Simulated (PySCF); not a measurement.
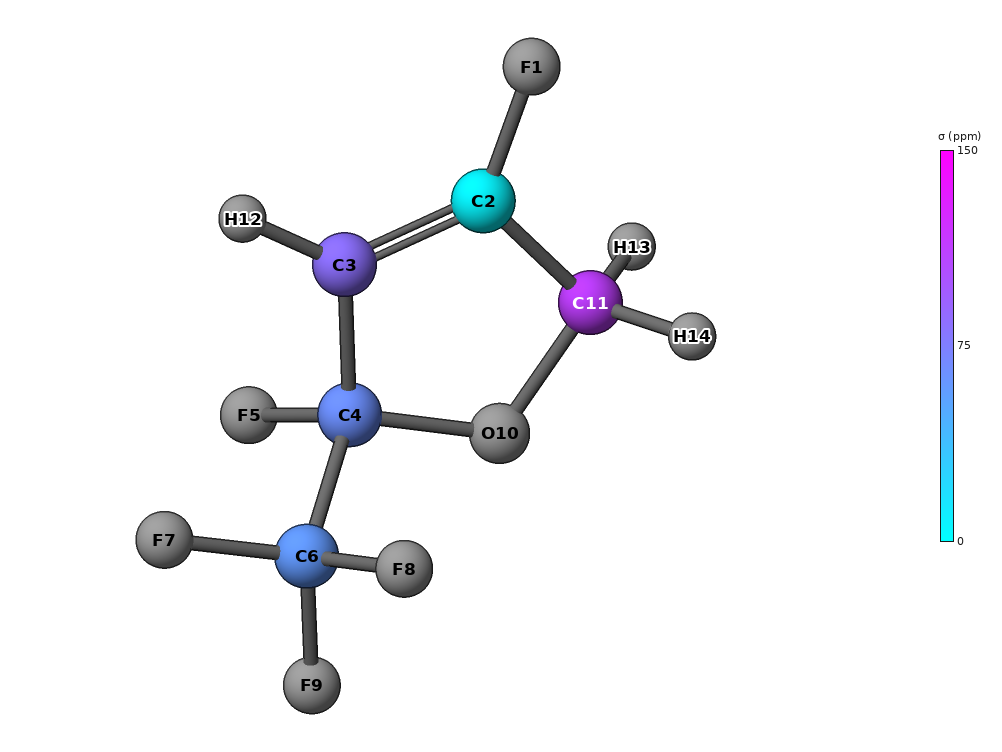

Atoms are coloured by their isotropic NMR shieldings (C only, the others grey). The geometry was computed by an optimisation with PBE0-D3(BJ)/def2-SVP. No frequency run is at hand to confirm it as a minimum. Properties computed with GIAO PBE0/pcSseg-1 NMR shielding, non-relativistic, IEF-PCM tetrahydrofuran (PySCF 2.14.0).

Question: Which C atom is the most shielded (lowest chemical shift)?

Answer: C11 (112.5 ppm).

Question: Which C atom is the least shielded (highest chemical shift)?

Answer: C2 (5.6 ppm).

Question: How wide is the range of C shifts?

Answer: 106.9 ppm.

Give the isotropic NMR shieldings of the C atoms atom by atom.

```
atom  σ (ppm)
  C2      5.6
  C3     83.3
  C4     64.9
  C6     58.7
 C11    112.5
```

Cost: the PBE0/pcSseg-1 NMR shielding run behind this (14 atoms in its input) took 29 s on one thread of Arm Neoverse V2, with a peak memory of 1 GiB. The host was shared with other jobs, which can slow a run.
